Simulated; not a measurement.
## Ba on Os(0001): change of the work function

How does one ordered layer of Ba (bridge site) change the work function of Os(0001), and what dipole does each adsorbate carry?

Method: plane-wave DFT, RPBE, built-in PAW, in the first sound run; inputs show where later runs differ.

### Step 1. Starting point

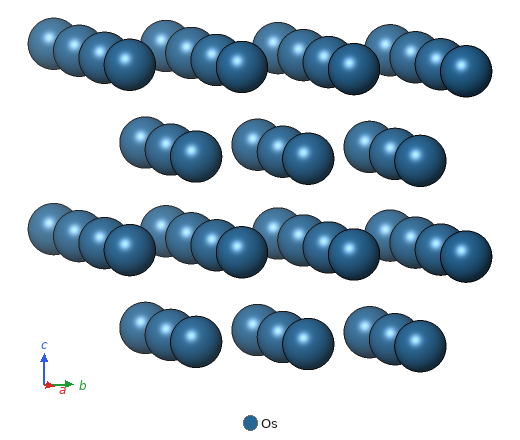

The cell as given, from the side, with the c axis up (osmium blue). 3×3×1 cells are drawn. Some periodic images of atoms are drawn too.

The cell holds 4 atoms: 4 Os. Its edges and angles: a = 2.740 Å, b = 2.740 Å, c = 24.490 Å, α = 90.0°, β = 90.0°, γ = 60.0°. Vacuum lies along c.

### Step 2. The clean slab

The bare slab comes first, as the zero from which every change is counted. The two lowest layers are held at bulk places and the upper ones relax. The dipole correction removes the false field that a one-sided slab makes across the periodic vacuum, so each face gets a flat vacuum level of its own.

Input file input.yaml:

```yaml
crystal:
  lattice:
    - [2.74, 0.0, 0.0]
    - [1.37, 2.3729096064, 0.0]
    - [0.0, 0.0, 24.48969]
  atoms:
    - { symbol: Os, position: [0.6666666667, 0.6666666667, 0.3675015894] }
    - { symbol: Os, position: [0.0, 0.0, 0.4558338631] }
    - { symbol: Os, position: [0.6666666667, 0.6666666667, 0.5441661369] }
    - { symbol: Os, position: [0.0, 0.0, 0.6324984106] }
kpoints:
  mp_grid: { grid: [13, 13, 1] }
hamiltonian:
  xc: rpbe
scf:
  occupations: { method: fermi_dirac, width: 0.1 }
  convergence: { dr2_threshold: 1.0e-08 }
efield:
  axis: 3
  dipole_correction: true
  ramp_position: 0.97
  ramp_width: 0.06
relax:
  f_tol: 0.02
  max_steps: 60
  constraints: [{ sites: [0, 1] }]
output:
  write_potential: true
  write_density: true
  volumetric_format: npy
```

Run with:

```sh
> dft run input.yaml --threads 4 --pin off --max-ram 6144MiB --backend cpu --events-out ev --progress --plain --runs-dir out
```

Numbers of over 12 decimals in the logs are rounded to 6 here.

The program printed:

```text
Engine: dft, x86_64-unknown-linux-gnu
Pseudopotentials: kind: paw
Pseudopotential: Os, paw, valence charge 16, recommended cutoff 420 eV (normal), Os.paw
Functional definition: RPBE
  parameter kappa = 0.804
  parameter beta = 0.066725
  exchange = rpbe_x(kappa = kappa, mu = beta*pi^2/3)
  correlation = pbe_c(beta = beta)
Crystal: 4 atoms, lattice volume = 159.226 Å³
Basis set: ecut = 420 eV, 3123 PW (Γ), exchange–correlation on 40×40×360 points (8 copies of the dense FFT grid, shifted against one another)
Bands: 39, of which v1, the nominal top of the filled ones, is band 32 counted from 1 (31 counted from 0)
Symmetry: 6 space group operations
k-points: 21 of 169 (time reversal used)
Non-local potential: Os, projectors of the file, l = 0: 3, l = 1: 2, l = 2: 2, l = 3: 1
PAW form: soft (Blöchl's): semilocal exchange-correlation on the pseudo side does not see the compensation charge
PAW frozen core: Os, regenerated for the run's functional, and the local potential with it (the file was generated under x = pbe(κ = 0.804, μ = 0.219515), c = pbe(β = 0.066725))
PAW one-centre angular grid: Os, 590 points (default); XC on 64 Gauss nodes
Initial density: superposition of atomic densities (neutral atoms: chi_scale 0, normalization atom), corrected by the library's trained network
Initial wavefunctions: pseudopotential atomic-orbital guess
Functional: x = rpbe, c = pbe(β = 0.066725)
SCF iter   1: F=—  HF=-45588.615149 eV  |F-HF|=—  |Δ(HF+E_count)|=         —  Δρ=6.29e-3  dr2=1.94e-1  ethr=1.77e-3  p=0.000 e·Å  D=2.53e-13 V/Å  ΔV_dip=-0.00 eV  dr2_dipole=9.86e-8  V_vac-E_F(+/−)=5.28/5.28 eV  ⟨swp⟩=8.3  Hψ=3992  notcnv=0
efield: sawtooth ramp at fractional position 0.9700 (set: `efield.ramp_position`, or a place that a band, a saddle search or an elastic batch's reference lends), width 0.0600; the density the first Hamiltonian is built on has a dipole p = 0.000 e·Å; the dipole correction subtracts the counter field D = 2.53e-13 V/Å, which shifts the + side's vacuum level by -0.00 eV against the − side's; the planar-averaged density in the ramp window peaks in size at 4.3e-5 e/Å³
preconditioner: auto → LDOS  [metal: Δε(μ)=0.069 eV  Ē_g=5.630 eV  σ=0.100 eV  W_gap=0.17  n_scr=18 (ndim 8)  ℏωp=16.6 eV  f_vac=0.579  D(μ)=3.45/eV (n_scr^D=14)  β→1.0]
SCF iter   2: F=—  HF=-45588.625378 eV  |F-HF|=—  |Δ(HF+E_count)|=   1.02e-2  Δρ=2.45e-3  dr2=2.95e-2  ethr=3.03e-4  p=-0.000 e·Å  D=-5.55e-5 V/Å  ΔV_dip=0.00 eV  dr2_dipole=1.13e-6  V_vac-E_F(+/−)=5.25/5.24 eV  ⟨swp⟩=2.0  Hψ=1410  notcnv=0
SCF iter   3: F=—  HF=-45588.621906 eV  |F-HF|=—  |Δ(HF+E_count)|=   3.47e-3  Δρ=1.25e-3  dr2=9.69e-3  ethr=4.61e-5  p=0.000 e·Å  D=2.89e-5 V/Å  ΔV_dip=-0.00 eV  dr2_dipole=4.56e-7  V_vac-E_F(+/−)=5.29/5.29 eV  ⟨swp⟩=2.9  Hψ=1746  notcnv=0
SCF iter   4: F=—  HF=-45588.619967 eV  |F-HF|=—  |Δ(HF+E_count)|=   1.94e-3  Δρ=2.84e-4  dr2=3.81e-4  ethr=1.51e-5  p=-0.000 e·Å  D=-7.19e-6 V/Å  ΔV_dip=0.00 eV  dr2_dipole=6.89e-8  V_vac-E_F(+/−)=5.27/5.27 eV  ⟨swp⟩=2.0  Hψ=1177  notcnv=0
SCF iter   5: F=—  HF=-45588.619929 eV  |F-HF|=—  |Δ(HF+E_count)|=   3.84e-5  Δρ=8.04e-5  dr2=2.39e-5  ethr=5.95e-7  p=-0.000 e·Å  D=-4.32e-7 V/Å  ΔV_dip=0.00 eV  dr2_dipole=8.13e-9  V_vac-E_F(+/−)=5.26/5.26 eV  ⟨swp⟩=2.8  Hψ=1431  notcnv=0
SCF iter   6: F=—  HF=-45588.619945 eV  |F-HF|=—  |Δ(HF+E_count)|=   1.65e-5  Δρ=2.05e-5  dr2=1.88e-6  ethr=3.74e-8  p=-0.000 e·Å  D=-4.46e-6 V/Å  ΔV_dip=0.00 eV  dr2_dipole=8.83e-10  V_vac-E_F(+/−)=5.25/5.25 eV  ⟨swp⟩=2.7  Hψ=1361  notcnv=0
SCF iter   7: F=—  HF=-45588.619960 eV  |F-HF|=—  |Δ(HF+E_count)|=   1.50e-5  Δρ=7.03e-6  dr2=8.28e-8  ethr=2.94e-9  p=0.000 e·Å  D=5.53e-7 V/Å  ΔV_dip=-0.00 eV  dr2_dipole=1.47e-10  V_vac-E_F(+/−)=5.25/5.25 eV  ⟨swp⟩=3.0  Hψ=1324  notcnv=0
SCF iter   8: F=—  HF=-45588.619960 eV  |F-HF|=—  |Δ(HF+E_count)|=   1.58e-7  Δρ=1.78e-6  dr2=1.33e-8  ethr=1.56e-11  p=-0.000 e·Å  D=-2.12e-6 V/Å  ΔV_dip=0.00 eV  dr2_dipole=2.73e-11  V_vac-E_F(+/−)=5.25/5.25 eV  ⟨swp⟩=12.0  Hψ=6599  notcnv=0
SCF iter   9: F=-45588.619960 eV  HF=-45588.619960 eV  |F-HF|=2.50e-9  |Δ(HF+E_count)|=   5.59e-9  Δρ=6.35e-7  dr2=1.39e-9  ethr=1.56e-11  p=0.000 e·Å  D=1.69e-7 V/Å  ΔV_dip=-0.00 eV  dr2_dipole=3.61e-12  V_vac-E_F(+/−)=5.25/5.25 eV  ⟨swp⟩=10.1  Hψ=5718  notcnv=0
SCF 1 converged in 9 iterations: F = -45588.619960 eV  dr2 = 1.39e-9
  greatest PAW one-centre occupation: 1.000 electrons in one spin orbital (limit 2), on the Os atom at site 1 (counted from 0), in its partial waves of l = 0
relax step   1: F+E_penalty+E_count = -45588.61996038 eV  Δ(F+E_penalty+E_count) = +0.000e0 eV  max|allowed force component| = 6.800e-1 eV/Å  Δτ_max = 0.0000 Å  (9 SCF iters, accepted)
Initial density: handed on by an earlier stage of this run
Initial wavefunctions: those handed on with the density
iter 1 solved again at ethr=6.46e-5 eV; its pass at ethr=3.10e-3 eV (dr2=4.14e-2 eV) is discarded
SCF iter   1: F=—  HF=-45588.625279 eV  |F-HF|=—  |Δ(HF+E_count)|=         —  Δρ=2.74e-3  dr2=3.82e-2  ethr=6.46e-5  p=0.000 e·Å  D=5.07e-7 V/Å  ΔV_dip=-0.00 eV  dr2_dipole=7.24e-3  V_vac-E_F(+/−)=5.23/5.23 eV  ⟨swp⟩=2.0  Hψ=3020  notcnv=0
efield: sawtooth ramp at fractional position 0.9700 (set: `efield.ramp_position`, or a place that a band, a saddle search or an elastic batch's reference lends), width 0.0600; the density the first Hamiltonian is built on has a dipole p = 0.000 e·Å; the dipole correction subtracts the counter field D = 5.07e-7 V/Å, which shifts the + side's vacuum level by -0.00 eV against the − side's; the planar-averaged density in the ramp window peaks in size at 2.9e-6 e/Å³
preconditioner: auto → LDOS  [metal: Δε(μ)=0.062 eV  Ē_g=5.661 eV  σ=0.100 eV  W_gap=0.15  n_scr=18 (ndim 8)  ℏωp=16.6 eV  f_vac=0.582  D(μ)=3.53/eV (n_scr^D=14)  β→1.0]
SCF iter   2: F=—  HF=-45588.631348 eV  |F-HF|=—  |Δ(HF+E_count)|=   6.07e-3  Δρ=2.96e-3  dr2=5.02e-2  ethr=5.98e-5  p=0.003 e·Å  D=3.58e-3 V/Å  ΔV_dip=-0.09 eV  dr2_dipole=3.10e-6  V_vac-E_F(+/−)=5.12/5.21 eV  ⟨swp⟩=3.1  Hψ=1829  notcnv=0
SCF iter   3: F=—  HF=-45588.620220 eV  |F-HF|=—  |Δ(HF+E_count)|=   1.11e-2  Δρ=7.49e-4  dr2=2.71e-3  ethr=5.98e-5  p=0.002 e·Å  D=2.42e-3 V/Å  ΔV_dip=-0.06 eV  dr2_dipole=2.30e-5  V_vac-E_F(+/−)=5.16/5.22 eV  ⟨swp⟩=2.0  Hψ=1160  notcnv=0
SCF iter   4: F=—  HF=-45588.619767 eV  |F-HF|=—  |Δ(HF+E_count)|=   4.53e-4  Δρ=1.52e-4  dr2=1.12e-4  ethr=4.23e-6  p=0.002 e·Å  D=1.87e-3 V/Å  ΔV_dip=-0.05 eV  dr2_dipole=1.17e-6  V_vac-E_F(+/−)=5.17/5.22 eV  ⟨swp⟩=2.9  Hψ=1697  notcnv=0
[...]
efield: sawtooth ramp at fractional position 0.9700 (set: `efield.ramp_position`, or a place that a band, a saddle search or an elastic batch's reference lends), width 0.0600; the density the first Hamiltonian is built on has a dipole p = 0.002 e·Å; the dipole correction subtracts the counter field D = 1.87e-3 V/Å, which shifts the + side's vacuum level by -0.05 eV against the − side's; the planar-averaged density in the ramp window peaks in size at 2.8e-6 e/Å³
preconditioner: auto → LDOS  [metal: Δε(μ)=0.049 eV  Ē_g=5.624 eV  σ=0.100 eV  W_gap=0.12  n_scr=18 (ndim 8)  ℏωp=16.6 eV  f_vac=0.580  D(μ)=3.43/eV (n_scr^D=14)  β→1.0]
SCF iter   2: F=—  HF=-45588.636776 eV  |F-HF|=—  |Δ(HF+E_count)|=   1.79e-3  Δρ=1.73e-3  dr2=1.83e-2  ethr=2.30e-5  p=-0.000 e·Å  D=-4.59e-4 V/Å  ΔV_dip=0.01 eV  dr2_dipole=3.63e-8  V_vac-E_F(+/−)=5.25/5.24 eV  ⟨swp⟩=3.0  Hψ=1724  notcnv=0
SCF iter   3: F=—  HF=-45588.632882 eV  |F-HF|=—  |Δ(HF+E_count)|=   3.89e-3  Δρ=4.80e-4  dr2=1.39e-3  ethr=2.30e-5  p=0.000 e·Å  D=3.59e-4 V/Å  ΔV_dip=-0.01 eV  dr2_dipole=4.15e-5  V_vac-E_F(+/−)=5.23/5.24 eV  ⟨swp⟩=2.0  Hψ=1160  notcnv=0
SCF iter   4: F=—  HF=-45588.632670 eV  |F-HF|=—  |Δ(HF+E_count)|=   2.11e-4  Δρ=1.07e-4  dr2=7.78e-5  ethr=2.17e-6  p=0.001 e·Å  D=7.92e-4 V/Å  ΔV_dip=-0.02 eV  dr2_dipole=3.20e-6  V_vac-E_F(+/−)=5.22/5.24 eV  ⟨swp⟩=2.6  Hψ=1535  notcnv=0
SCF iter   5: F=—  HF=-45588.632659 eV  |F-HF|=—  |Δ(HF+E_count)|=   1.14e-5  Δρ=3.70e-5  dr2=2.92e-6  ethr=1.22e-7  p=0.001 e·Å  D=7.07e-4 V/Å  ΔV_dip=-0.02 eV  dr2_dipole=7.53e-7  V_vac-E_F(+/−)=5.22/5.23 eV  ⟨swp⟩=2.5  Hψ=1299  notcnv=0
SCF iter   6: F=—  HF=-45588.632666 eV  |F-HF|=—  |Δ(HF+E_count)|=   6.85e-6  Δρ=1.33e-5  dr2=5.47e-7  ethr=4.57e-9  p=0.001 e·Å  D=7.72e-4 V/Å  ΔV_dip=-0.02 eV  dr2_dipole=3.05e-9  V_vac-E_F(+/−)=5.22/5.24 eV  ⟨swp⟩=3.0  Hψ=1610  notcnv=0
SCF iter   7: F=—  HF=-45588.632666 eV  |F-HF|=—  |Δ(HF+E_count)|=   2.06e-7  Δρ=3.94e-6  dr2=4.28e-8  ethr=8.54e-10  p=0.001 e·Å  D=7.72e-4 V/Å  ΔV_dip=-0.02 eV  dr2_dipole=5.17e-12  V_vac-E_F(+/−)=5.22/5.24 eV  ⟨swp⟩=2.0  Hψ=1201  notcnv=0
SCF iter   8: F=-45588.632666 eV  HF=-45588.632666 eV  |F-HF|=2.33e-10  |Δ(HF+E_count)|=   3.91e-8  Δρ=1.38e-6  dr2=5.69e-9  ethr=1.56e-11  p=0.001 e·Å  D=7.70e-4 V/Å  ΔV_dip=-0.02 eV  dr2_dipole=1.16e-10  V_vac-E_F(+/−)=5.22/5.24 eV  ⟨swp⟩=11.1  Hψ=6292  notcnv=0
SCF 3 converged in 8 iterations: F = -45588.632666 eV  dr2 = 5.69e-9
relax step   3: F+E_penalty+E_count = -45588.63266580 eV  Δ(F+E_penalty+E_count) = -1.271e-2 eV  max|allowed force component| = 9.704e-2 eV/Å  Δτ_max = 0.0236 Å  (8 SCF iters, accepted)
SCF iter   1: F=—  HF=-45588.632926 eV  |F-HF|=—  |Δ(HF+E_count)|=         —  Δρ=2.42e-4  dr2=2.58e-4  ethr=6.01e-6  p=0.001 e·Å  D=7.70e-4 V/Å  ΔV_dip=-0.02 eV  dr2_dipole=1.86e-5  V_vac-E_F(+/−)=5.21/5.23 eV  ⟨swp⟩=2.0  Hψ=1504  notcnv=0
efield: sawtooth ramp at fractional position 0.9700 (set: `efield.ramp_position`, or a place that a band, a saddle search or an elastic batch's reference lends), width 0.0600; the density the first Hamiltonian is built on has a dipole p = 0.001 e·Å; the dipole correction subtracts the counter field D = 7.70e-4 V/Å, which shifts the + side's vacuum level by -0.02 eV against the − side's; the planar-averaged density in the ramp window peaks in size at 2.3e-6 e/Å³
preconditioner: auto → LDOS  [metal: Δε(μ)=0.012 eV  Ē_g=5.628 eV  σ=0.100 eV  W_gap=0.03  n_scr=18 (ndim 8)  ℏωp=16.6 eV  f_vac=0.581  D(μ)=3.47/eV (n_scr^D=14)  β→1.0]
SCF iter   2: F=—  HF=-45588.632944 eV  |F-HF|=—  |Δ(HF+E_count)|=   1.82e-5  Δρ=1.95e-4  dr2=2.04e-4  ethr=4.02e-7  p=0.001 e·Å  D=9.32e-4 V/Å  ΔV_dip=-0.02 eV  dr2_dipole=1.02e-6  V_vac-E_F(+/−)=5.21/5.23 eV  ⟨swp⟩=3.0  Hψ=1644  notcnv=0
SCF iter   3: F=—  HF=-45588.632901 eV  |F-HF|=—  |Δ(HF+E_count)|=   4.30e-5  Δρ=4.31e-5  dr2=9.55e-6  ethr=3.19e-7  p=0.001 e·Å  D=8.50e-4 V/Å  ΔV_dip=-0.02 eV  dr2_dipole=6.03e-7  V_vac-E_F(+/−)=5.21/5.23 eV  ⟨swp⟩=2.6  Hψ=1337  notcnv=0
SCF iter   4: F=—  HF=-45588.632909 eV  |F-HF|=—  |Δ(HF+E_count)|=   7.53e-6  Δρ=7.89e-6  dr2=2.00e-7  ethr=1.49e-8  p=0.001 e·Å  D=8.52e-4 V/Å  ΔV_dip=-0.02 eV  dr2_dipole=1.32e-8  V_vac-E_F(+/−)=5.21/5.23 eV  ⟨swp⟩=3.0  Hψ=1517  notcnv=0
SCF iter   5: F=—  HF=-45588.632909 eV  |F-HF|=—  |Δ(HF+E_count)|=   8.76e-8  Δρ=2.58e-6  dr2=1.76e-8  ethr=3.12e-10  p=0.001 e·Å  D=8.63e-4 V/Å  ΔV_dip=-0.02 eV  dr2_dipole=2.06e-12  V_vac-E_F(+/−)=5.21/5.23 eV  ⟨swp⟩=2.4  Hψ=1485  notcnv=0
SCF iter   6: F=-45588.632909 eV  HF=-45588.632909 eV  |F-HF|=7.55e-9  |Δ(HF+E_count)|=   2.28e-8  Δρ=1.15e-6  dr2=5.66e-9  ethr=1.56e-11  p=0.001 e·Å  D=8.64e-4 V/Å  ΔV_dip=-0.02 eV  dr2_dipole=1.22e-10  V_vac-E_F(+/−)=5.21/5.23 eV  ⟨swp⟩=10.8  Hψ=5938  notcnv=0
SCF 4 converged in 6 iterations: F = -45588.632909 eV  dr2 = 5.66e-9
relax step   4: F+E_penalty+E_count = -45588.63290865 eV  Δ(F+E_penalty+E_count) = -2.429e-4 eV  max|allowed force component| = 3.276e-3 eV/Å  Δτ_max = 0.0055 Å  (6 SCF iters, accepted)
NSCF: frozen V_eff on 21 k-points
the band table was solved once a step of the walk had ended and its energy, with any forces and stress, was formed, with the checks that follow a solve (3645 applications of the Hamiltonian). They found nothing against the state; the energy, forces and stress were not computed again (output.eigenvalues in the input reference)
SCF converged after 6 iterations
Free energy (F): -45588.632909 eV
Harris-Foulkes:  -45588.632909 eV  (|F-HF|=7.55e-9)
Internal energy: -45588.514676 eV  (E = F + TS)
E sigma→0 (E₀):  -45588.573792 eV
Entropy (-TS):   -0.118233 eV (-29.558 meV/atom)
Fermi energy:    5.821251 eV
Dipole field:    D = 0.000880 V/Å  (p = 0.000775 e·Å, saw-weighted, corrected)
Work function:   Φ+ = 5.2109 eV   Φ− = 5.2325 eV
Levels:          The Fermi level and band energies are counted from a zero that moves with the ramp; work functions are not
--- Per-component energies (eV) ---
  E_band       = -1535.020380
  E_kinetic    = 2241.724972
  E_local      = -102554.432925  (includes V_loc(G=0)·N_el)
  E_nonlocal   = -11.732055
  E_hartree    = 50376.709002
  E_xc         = -1064.205938
  E_vxc        = -1130.721773  (∫ρ·V_xc dr)
  E_paw        = -36098.203091  (= ΣΔE_a)
  E_vpaw       = -833.260026  (= ΣTr[D̂ρ^β])
  E_aug_tail   = -0.000319  (compensation charges beyond the density's cutoff)
  E_efield     = 0.000000  (sawtooth field / dipole correction)
  E_vefield    = -0.000225  (∫n·V_field dr)
  E_ewald      = 41521.720709
  E_core_change = -0.095031  (= ΣΔE_core)
  E_smearing   = -0.118233  (= −TS)
  E_closure    = -0.000000  (closes the sum)
  Σ components = -45588.632909   (vs F -45588.632909, Δ=0.00e0)
--- Forces (eV/Å), atoms counted from 1 ---
  atom   1  Os     0.00000000    -0.00000000     0.48147270
  atom   2  Os     0.00000000     0.00000000    -0.47655225
  atom   3  Os     0.00000000    -0.00000000    -0.00167007
  atom   4  Os     0.00000000     0.00000000    -0.00327576
  max |Σ_I F_I| component: 2.54e-5 eV/Å
--- Band table (eV; the first three rows and the last of 21) ---
  k-point 0: bands = [... 28 lower, 3.4982, 3.6292, 3.6292, 5.0480, 5.0480, 5.2394, 6.1984, 6.2404, ... 3 higher]
  k-point 1: bands = [... 28 lower, 3.6147, 3.6499, 3.7981, 4.7573, 4.9813, 5.1430, 5.5040, 6.1740, ... 3 higher]
  k-point 2: bands = [... 28 lower, 3.5733, 3.9744, 4.1706, 4.2997, 4.6652, 5.0388, 5.4331, 6.0560, ... 3 higher]
  k-point 20: bands = [... 28 lower, 3.5607, 4.3362, 5.2066, 6.6670, 6.7079, 6.9546, 7.4423, 7.7037, ... 3 higher]
--- Relaxed structure (4 steps of the walk, 3 accepted, 0 SCFs on fresh bases) ---
  F+E_penalty+E_count = -45588.63290865 eV   max|allowed force component| = 3.276e-3 eV/Å
  atoms:
    - { symbol: Os, position: [0.666667, 0.666667, 0.3675015894] }
    - { symbol: Os, position: [0.0, 0.0, 0.4558338631] }
    - { symbol: Os, position: [0.666667, 0.666667, 0.545357] }
    - { symbol: Os, position: [-3.5532816560639346e-19, 0, 0.631961] }
```

It took 10 s on 4 threads of Intel Xeon 6975P-C (Granite Rapids), shared host; peak memory 0.56 GiB; 38 s of CPU time.

The steps of the relaxation:

```
step  energy less that of the first step (eV)  largest force component (eV/Å)
   1                                   0.0000                          0.6800
   2                                   0.0002                          0.6765
   3                                  -0.0127                          0.0970
   4                                  -0.0129                          0.0033
```

Relaxation step 2 was tried and not accepted.

Forces are held to the 6 operations that the run works with; a distortion that breaks them can't arise in this run.

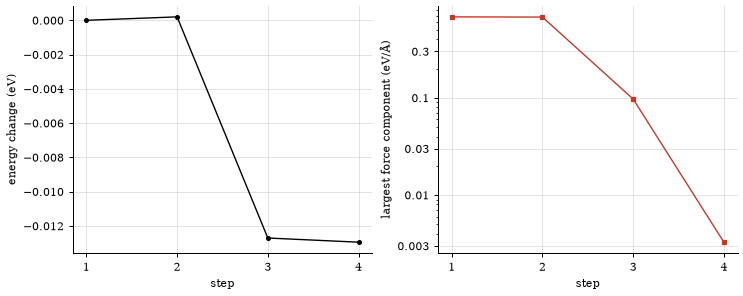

Energy and largest force along the relaxation.

The atoms that moved most (Å):

```
atom     dx     dy      dz  length
 Os3  0.000  0.000   0.029   0.029
 Os4  0.000  0.000  -0.013   0.013
```

Numbers from this step:

| Item | Value |
| --- | --- |
| energy at zero smearing | -45588.5738 eV |
| work function, upper face | 5.211 eV |
| work function, lower face | 5.232 eV |
| dipole along the normal | 7.75e-4 e·Å |
| step between the vacuum levels | -0.02156 eV |

Running mean over 2.16323 Å of the planar mean; the ramp of the sawtooth is left out. Electron's electrostatic potential energy less the Fermi level against z:

```
z (Å)  electron's electrostatic potential energy less the Fermi level (eV)
    3                                                                 5.23
    4                                                                 5.23
    5                                                                 5.22
    6                                                                 5.13
    7                                                                 3.90
    8                                                                -5.15
    9                                                                -12.3
   10                                                                -12.8
   11                                                                -13.0
   12                                                                -12.8
   13                                                                -13.0
   14                                                                -13.4
   15                                                                -13.0
   16                                                                -10.1
   17                                                                0.818
   18                                                                 4.87
   19                                                                 5.18
   20                                                                 5.21
   21                                                                 5.21
```

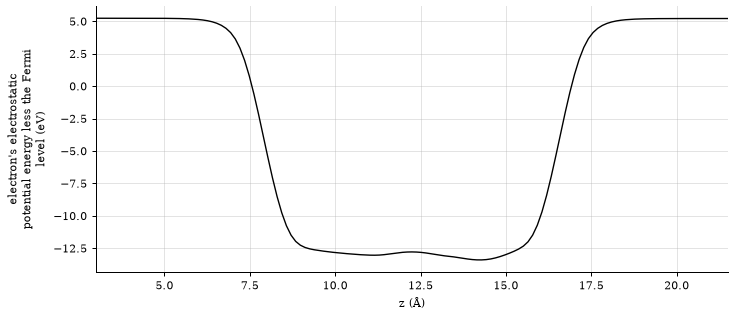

Electron's electrostatic potential energy less the Fermi level, plotted against z.

The relaxation took 4 steps and lowered the energy by 0.013 eV; the largest force on the free atoms ends at 0.0033 eV/Å.

The work function of the upper face is 5.21 eV.

(Part 1 of 5 ends here.)

[Logs are printed without paths, hosts, clocks, repeated set-up lines and the standing remarks that a program may print on its own settings, such as how far it seeks lower states.]

[Hosts, paths, dates, database ids (printed as entryN), source tags and the programs' standing remarks are cut or masked in the printed files.]

[Maps of the electrostatic potential energy from the program leave out the sawtooth potential of an applied field or a dipole correction, so their vacuum need not be flat; planar profiles and work functions include it.]
